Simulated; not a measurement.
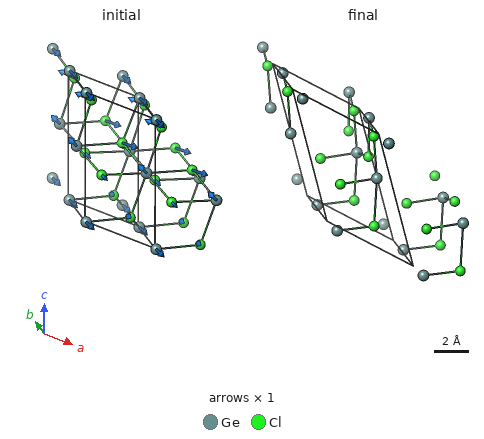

The structure of solid GeCl$_{2}$ (a generated structure, set up in P1) (coarse preliminary run) before (left) and after (right) a relaxation, at one scale. The blue arrows give the displacements (the part carried along by the change of the cell is left out), at their true length.

Style: ball-and-stick. Shown: the cell of the calculation, reduced to other axes, repeated 2 × 2 × 1 with one cell outlined, slightly off an axis. Lengths and directions refer to the drawn axes.

All numbers below come from an electronic-structure code, DFT PBE, scalar-relativistic, plane waves, PAW. Set-up: plane-wave cutoff 420 eV; k-point mesh 4 × 4 × 4; occupations gaussian; smearing width 0.1 eV; no spin polarisation; cell and atoms relaxed; force threshold 0.025 eV/Å; at most 60 steps.

> Describe what moved and what it gained.

The run was cut off at its time limit before the relaxation converged, so the last structure is only a point on the way. A Cl atom moves most relative to the cell: 1.20 Å along [3 2 0]. Largest moves by element: Cl 1.20 Å, Ge 0.91 Å. The drawn cell changes as follows: a 4.617 → 5.918 Å (+28.2 %), b 4.656 → 5.680 Å (+22.0 %), c 8.165 → 8.810 Å (+7.9 %), α 90.6° → 92.5°, β 105.9° → 124.5°, γ 119.3° → 116.5°; the volume changes by +38.0 %. Some distances before and after: Cl–Ge 2.834 → 5.319 Å, Cl–Ge 2.847 → 4.716 Å, Cl–Ge 2.754 → 4.472 Å, Cl–Ge 2.770 → 2.272 Å. Among the angles between lasting bonds that change: Cl–Ge–Cl 74.6° → 94.3°. The space group stays P1 (No. 1). After 18 accepted moves (21 points after the start) the energy has fallen by 165 meV per atom. Largest force component: 0.34 eV/Å at the start, 0.07 eV/Å at the end. The pressure goes from 0.45 to 0.07 GPa. The line search rejected the trial steps at points 10, 14 of the run. The SCF was repeated once at an unchanged geometry on a basis and grid sized afresh for the cell, which shifted the energy by 16.4 meV per atom at most. Cost: 2.7 min on 1 thread of AMD EPYC 9R45 96-Core Processor (Zen 5) (shared host), peak memory 0.55 GiB.
